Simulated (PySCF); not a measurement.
Run report: CuNH3Cl, property calculation

System: CuNH3Cl (Cu(NH3)Cl), SMILES [NH3]->[Cu][Cl].
Method: MP2/aug-cc-pVDZ, RHF, sfX2C (PySCF 2.14.0).

The geometry comes from this level: GFN2-xTB.

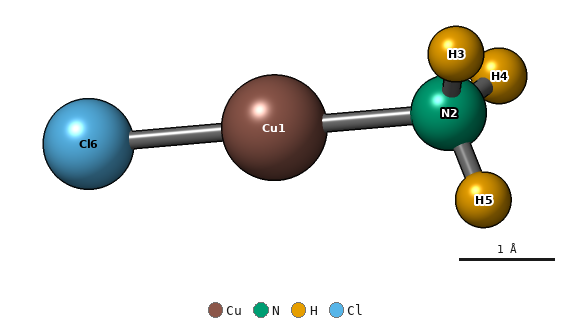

Figure 1. The structure as given in the input (ball-and-stick view, seen at a tilt; atoms are numbered from 1 in the order of the input). Sticks mark near contacts. Bond lengths as drawn: Cl–Cu 2.05 Å, Cu–N 1.91 Å and H–N 1.02 Å.

### Input file (run.py)
```python
import numpy
from pyscf import gto, scf, mp, lo

molecule = gto.Mole()
molecule.atom = '''
Cu      -0.013220       0.007560      -1.101800
N        0.001570      -0.001220       0.809460
H       -0.411340       0.858800       1.157820
H        0.961850      -0.072200       1.133760
H       -0.531890      -0.796570       1.148850
Cl      -0.006980       0.003620      -3.148090
'''
molecule.verbose = 3
molecule.cart = True
molecule.max_memory = 1860
molecule.charge = 0
molecule.basis = 'aug-cc-pvdz'
molecule.build()

mf = molecule.RHF()
mf = mf.x2c()
mf.max_cycle = 100
mf.kernel()

pt = mp.MP2(mf).run()
energy = pt.e_tot
print('E(%s) = %.9f' % ('MP2', energy))
mf.analyze()
quad = mf.quad_moment()
occ = mf.mo_coeff[:, mf.mo_occ > 0]
iaos = lo.vec_lowdin(lo.iao.iao(molecule, occ), mf.get_ovlp())
c = iaos.T @ mf.get_ovlp() @ occ
pop_iao, q_iao = scf.hf.mulliken_pop(lo.iao.reference_mol(molecule), (c * mf.mo_occ[mf.mo_occ > 0]) @ c.T, numpy.eye(c.shape[0]), verbose=0)
print('IAO charges', numpy.round(q_iao, 4))
dm_corr = pt.make_rdm1(ao_repr=True)
dip_corr = mf.dip_moment(molecule, dm_corr)
```

Run as:
```bash
OMP_NUM_THREADS=1 python run.py
```

### Log
```
converged SCF energy = -2167.66976891479
E(RMP2) = -2168.90685734686  E_corr = -1.23708843207344
E(SCS-RMP2) = -2168.80320164156  E_corr = -1.13343272677063
E(MP2) = -2168.906857347
**** MO energy ****
MO #1   energy= -331.756623962058  occ= 2
MO #2   energy= -105.132077923887  occ= 2
MO #3   energy= -41.6000143567453  occ= 2
MO #4   energy= -35.8635475330739  occ= 2
MO #5   energy= -35.8635458756583  occ= 2
MO #6   energy= -35.8610936748627  occ= 2
MO #7   energy= -15.6613859134599  occ= 2
MO #8   energy= -10.5274441087358  occ= 2
MO #9   energy= -7.94087663619188  occ= 2
MO #10  energy= -7.93930099842594  occ= 2
MO #11  energy= -7.93930062023877  occ= 2
MO #12  energy= -5.16098240539822  occ= 2
MO #13  energy= -3.38533931650301  occ= 2
MO #14  energy= -3.37730444869654  occ= 2
MO #15  energy= -3.3773041210339   occ= 2
MO #16  energy= -1.24552572815995  occ= 2
MO #17  energy= -0.985652676378294 occ= 2
MO #18  energy= -0.73405620727775  occ= 2
MO #19  energy= -0.73395753557521  occ= 2
MO #20  energy= -0.595751402792416 occ= 2
MO #21  energy= -0.508656984335655 occ= 2
MO #22  energy= -0.508652683168185 occ= 2
MO #23  energy= -0.49312401620685  occ= 2
MO #24  energy= -0.493114920591081 occ= 2
MO #25  energy= -0.455102600180068 occ= 2
MO #26  energy= -0.37701657955986  occ= 2
MO #27  energy= -0.365776668849779 occ= 2
MO #28  energy= -0.365771970523445 occ= 2
MO #29  energy= 0.000575941396935579 occ= 0
MO #30  energy= 0.0294600894617766 occ= 0
MO #31  energy= 0.0294929485390039 occ= 0
MO #32  energy= 0.0438952494462371 occ= 0
MO #33  energy= 0.0595634151144235 occ= 0
MO #34  energy= 0.0627486581939453 occ= 0
MO #35  energy= 0.0627796348398706 occ= 0
MO #36  energy= 0.0850514665001314 occ= 0
MO #37  energy= 0.124521146680887  occ= 0
MO #38  energy= 0.124543128230218  occ= 0
MO #39  energy= 0.145950401772782  occ= 0
MO #40  energy= 0.16267227561338   occ= 0
MO #41  energy= 0.162890521174409  occ= 0
MO #42  energy= 0.176918618242739  occ= 0
MO #43  energy= 0.197198317729761  occ= 0
MO #44  energy= 0.201670141405585  occ= 0
MO #45  energy= 0.201753493796082  occ= 0
MO #46  energy= 0.213954301572471  occ= 0
MO #47  energy= 0.214185138477506  occ= 0
MO #48  energy= 0.234431578086488  occ= 0
MO #49  energy= 0.273965842661803  occ= 0
MO #50  energy= 0.274472602448953  occ= 0
MO #51  energy= 0.278286300800119  occ= 0
MO #52  energy= 0.32930928754512   occ= 0
MO #53  energy= 0.330210117179796  occ= 0
MO #54  energy= 0.334645449489108  occ= 0
MO #55  energy= 0.335024393359522  occ= 0
MO #56  energy= 0.362180882480029  occ= 0
MO #57  energy= 0.406096107659322  occ= 0
MO #58  energy= 0.424301520216191  occ= 0
MO #59  energy= 0.466091560107232  occ= 0
MO #60  energy= 0.46638103075222   occ= 0
MO #61  energy= 0.470391297685182  occ= 0
MO #62  energy= 0.49987733493841   occ= 0
MO #63  energy= 0.528951422891961  occ= 0
MO #64  energy= 0.530891197445864  occ= 0
MO #65  energy= 0.545788113476631  occ= 0
MO #66  energy= 0.579031243946697  occ= 0
MO #67  energy= 0.580365131342645  occ= 0
MO #68  energy= 0.615298208939532  occ= 0
MO #69  energy= 0.615401947014856  occ= 0
MO #70  energy= 0.62354291998359   occ= 0
MO #71  energy= 0.650218400210966  occ= 0
MO #72  energy= 0.650538527789545  occ= 0
MO #73  energy= 0.705261371184333  occ= 0
MO #74  energy= 0.717954886513005  occ= 0
MO #75  energy= 0.718518887246049  occ= 0
MO #76  energy= 0.796422779688291  occ= 0
MO #77  energy= 0.804128707789118  occ= 0
MO #78  energy= 0.805024970098971  occ= 0
MO #79  energy= 0.871073981556342  occ= 0
MO #80  energy= 0.871299042109123  occ= 0
MO #81  energy= 0.929876824300024  occ= 0
MO #82  energy= 0.973979403642716  occ= 0
MO #83  energy= 1.05282122562978   occ= 0
MO #84  energy= 1.05310411737471   occ= 0
MO #85  energy= 1.14746007223541   occ= 0
MO #86  energy= 1.16738064068153   occ= 0
MO #87  energy= 1.16926181794707   occ= 0
MO #88  energy= 1.17197284681377   occ= 0
MO #89  energy= 1.17362434475682   occ= 0
MO #90  energy= 1.18586281940219   occ= 0
MO #91  energy= 1.26714969119233   occ= 0
MO #92  energy= 1.26875537035733   occ= 0
MO #93  energy= 1.32997623564551   occ= 0
MO #94  energy= 1.35749483440285   occ= 0
MO #95  energy= 1.51561915436113   occ= 0
MO #96  energy= 1.51599855165007   occ= 0
MO #97  energy= 1.55298733088315   occ= 0
MO #98  energy= 1.57522047520088   occ= 0
MO #99  energy= 1.57581136836204   occ= 0
MO #100 energy= 1.5837309013044    occ= 0
MO #101 energy= 1.6917636521396    occ= 0
MO #102 energy= 1.69309300886627   occ= 0
MO #103 energy= 1.72386710436319   occ= 0
MO #104 energy= 1.73560965752307   occ= 0
MO #105 energy= 1.79751110812098   occ= 0
MO #106 energy= 1.84520681634958   occ= 0
MO #107 energy= 1.90623235084179   occ= 0
MO #108 energy= 1.94662873536993   occ= 0
MO #109 energy= 1.94883994158019   occ= 0
MO #110 energy= 1.98561987392425   occ= 0
MO #111 energy= 1.98778376375685   occ= 0
MO #112 energy= 2.27815379716901   occ= 0
MO #113 energy= 2.27954062748504   occ= 0
MO #114 energy= 2.28133797131693   occ= 0
MO #115 energy= 2.38012989299368   occ= 0
MO #116 energy= 2.38059646835571   occ= 0
MO #117 energy= 2.45496381122425   occ= 0
MO #118 energy= 2.45893271262529   occ= 0
MO #119 energy= 2.5348963914508    occ= 0
MO #120 energy= 2.65955437730818   occ= 0
MO #121 energy= 2.80481962361009   occ= 0
MO #122 energy= 2.88781041311917   occ= 0
MO #123 energy= 2.88904720819906   occ= 0
MO #124 energy= 3.10466264596002   occ= 0
MO #125 energy= 3.47532421313147   occ= 0
MO #126 energy= 3.47588058417101   occ= 0
MO #127 energy= 3.49182191897337   occ= 0
MO #128 energy= 3.49277156155596   occ= 0
MO #129 energy= 3.49754827370023   occ= 0
MO #130 energy= 3.64913872708005   occ= 0
MO #131 energy= 3.64972339664189   occ= 0
MO #132 energy= 3.8850066372089    occ= 0
MO #133 energy= 3.94101054990973   occ= 0
MO #134 energy= 3.94155884852544   occ= 0
MO #135 energy= 4.31670725513658   occ= 0
MO #136 energy= 4.52252657119046   occ= 0
MO #137 energy= 5.20104437703414   occ= 0
MO #138 energy= 6.3273637828228    occ= 0
MO #139 energy= 6.33037358460029   occ= 0
MO #140 energy= 6.36106019790112   occ= 0
MO #141 energy= 6.4119686178707    occ= 0
MO #142 energy= 6.41307617835873   occ= 0
MO #143 energy= 6.6531054975852    occ= 0
MO #144 energy= 6.65372941152115   occ= 0
MO #145 energy= 7.01802641671772   occ= 0
MO #146 energy= 9.32724225616746   occ= 0
MO #147 energy= 31.5269400800244   occ= 0
MO #148 energy= 31.5269509471868   occ= 0
MO #149 energy= 31.5376425470482   occ= 0
MO #150 energy= 41.5157103903362   occ= 0

WARN: Weak orthogonality for localized orbitals 7.884079763476232e-08

 ** Mulliken atomic charges  **
charge of    0Cu =      0.55226
charge of    1N =     -0.57133
charge of    2H =      0.24652
charge of    3H =      0.24639
charge of    4H =      0.24662
charge of    5Cl =     -0.72047
Dipole moment(X, Y, Z, Debye):  0.01800, -0.00800,  9.38596
Traceless quadrupole moment (Debye*A):

IAO charges [ 0.554  -0.699   0.2883  0.2883  0.2883 -0.72  ]
Dipole moment(X, Y, Z, Debye):  0.01871, -0.00853,  9.29690
```

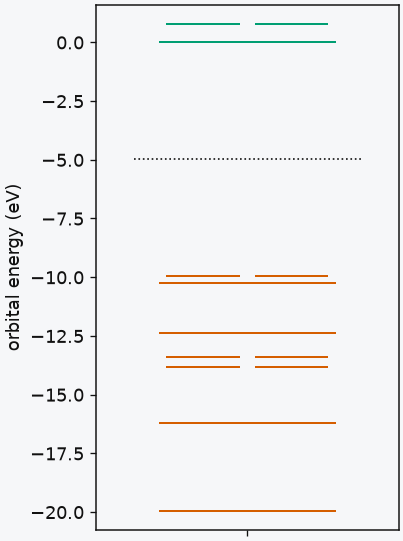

Figure 2. Orbital energies near the frontier (SCF reference); the dotted line parts filled from empty levels, and levels within 0.02 eV of each other stand side by side. Highest filled −9.95 eV, lowest empty 0.02 eV, 9.97 eV apart.

### Summary

| quantity | value |
| --- | --- |
| outcome | converged |
| total energy | −2168.906857 hartree |
| SCF energy | −2167.669769 hartree |
| correlation energy | −1.237088 hartree |
| basis functions | 150 |
| HOMO of the SCF reference | −9.95 eV |
| LUMO of the SCF reference | 0.02 eV |
| hardware | 1 thread of Intel Xeon @ 2.50GHz (Skylake/Cascade Lake), 189 GiB of memory available, shared host |
| wall time | 34 s |
| peak memory | 0.98 GiB |

### Notes

Settings chosen away from the usual ones: tied set to false; cart set to true.
